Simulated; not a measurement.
CH$_{6}$Al$_{2}$BF

| atom | x (Å) | y (Å) | z (Å) |
| --- | --- | --- | --- |
| C | 0.8583 | 0.1972 | -0.9416 |
| Al | -0.3622 | 0.5928 | 0.5757 |
| Al | 0.5534 | 2.1718 | -1.3146 |
| B | -0.2716 | -0.7178 | -1.2298 |
| F | 1.7292 | 3.1692 | -0.6191 |
| H | -0.3783 | -1.8028 | -1.7487 |
| H | -1.3995 | -0.3549 | -0.6956 |
| H | 1.8945 | -0.1270 | -1.1335 |
| H | -0.8396 | 2.0864 | -0.0017 |
| H | -0.6875 | 0.2199 | 2.0723 |
| H | -0.1918 | 2.7148 | -2.5970 |

Geometry: BLYP-D3(BJ)/def2-SVP.

Method: isolated molecule in a Gaussian basis; Kohn-Sham density functional theory, functional PBE0.

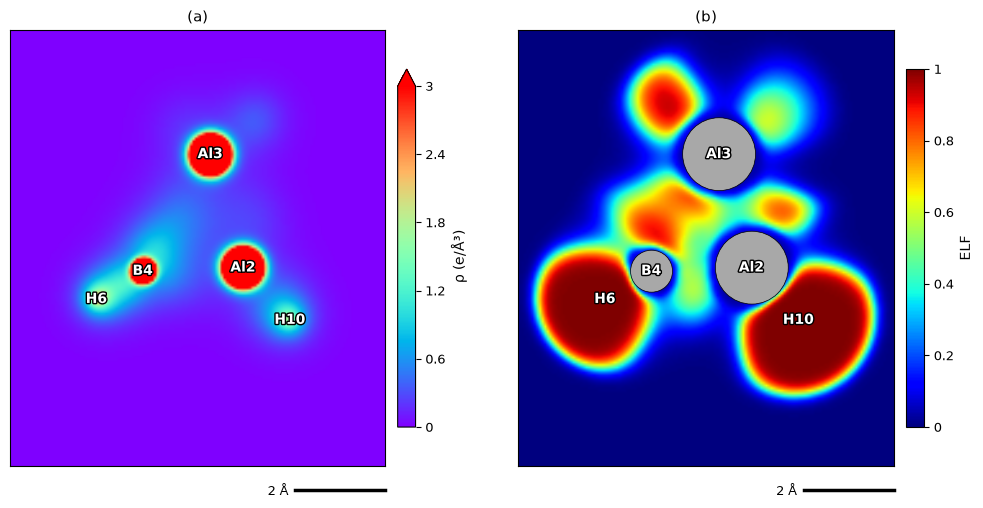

Figure 1. (a) electron density; (b) ELF on the plane of atoms Al3, Al2 and B4. Grey discs cover the atomic cores in the ELF map.

Interpret the plot.

The section cuts through Al, B and H sites. Al–B (2.23 Å): ρ at the midpoint is about 0.39 e/Å³; the ELF peaks at about 0.55 in the valence shell of B, 0.8 Å from its nucleus, and is about 0.45 at the midpoint. Al–Al (2.63 Å): the density is about 0.28 e/Å³ at the midpoint; the ELF is about 0.45 at the midpoint.

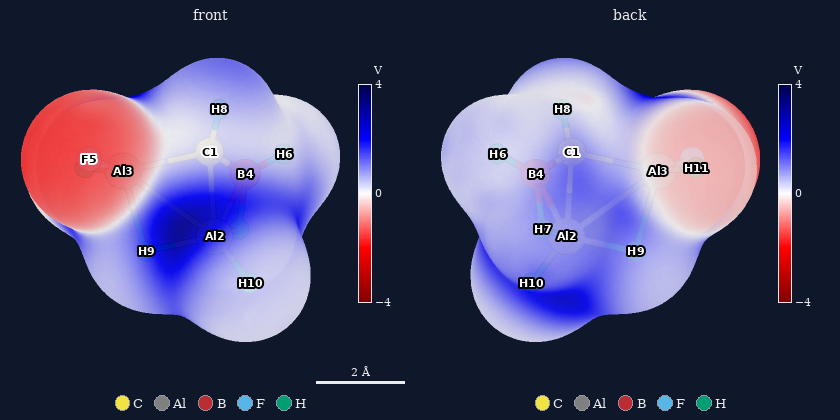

Figure 2. The electrostatic potential painted on the density surface at 0.002 e/bohr³, seen from the front and from behind; the colour scale runs from red (negative) to blue (positive).

Where is the surface potential most negative and most positive?

The most negative region (about −1.6 V) lies over F5, the most positive (about +3.0 V) over Al2.

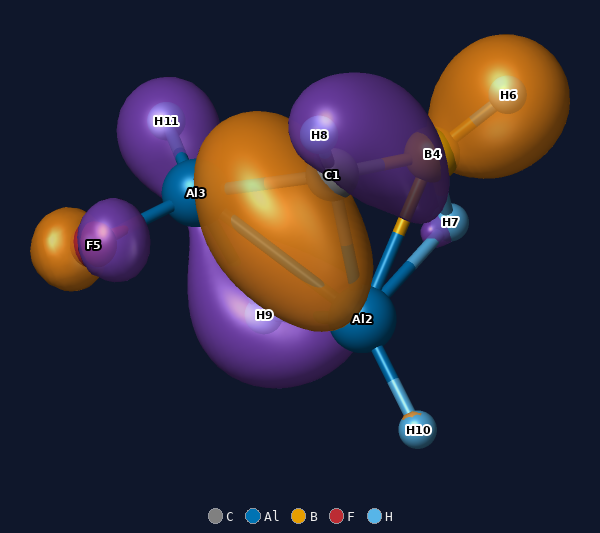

Figure 3. The HOMO−1 at ±0.1 Å⁻³ᐟ² (orange and purple are the two phases), seen across its widest extent.

Describe this orbital and give its energy.

By Hirshfeld shares it lies mainly on C1 (about 35 %), Al3 (about 15 %), Al2 (about 10 %), B4 (about 10 %), H9 (about 10 %) and H6 (about 5 %). Its energy is −8.64 eV.

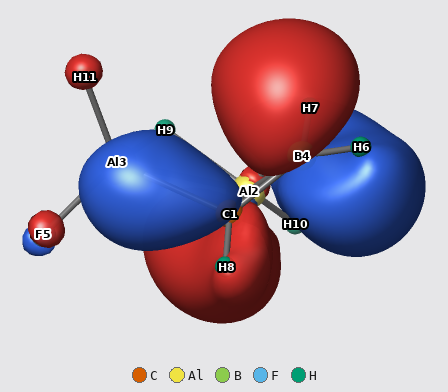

Figure 4. The LUMO at ±0.08 Å⁻³ᐟ² (red and blue are the two phases), seen from one side.

What is the character of this orbital?

It lies mainly on B4 (about 35 %), Al2 (about 25 %), C1 (about 10 %), Al3 (about 10 %) and H7 (about 5 %). Its energy is −1.85 eV.

Run time: the run behind this (11 atoms in its input) needed 9 s on 2 threads of Arm Neoverse V2. Launch command: `dft run input.yaml --threads 2 --pin off --max-ram 4350MiB --events-out events.jsonl --progress --plain --runs-dir runs`. The host was shared, so the time is rough. The program was a development build.
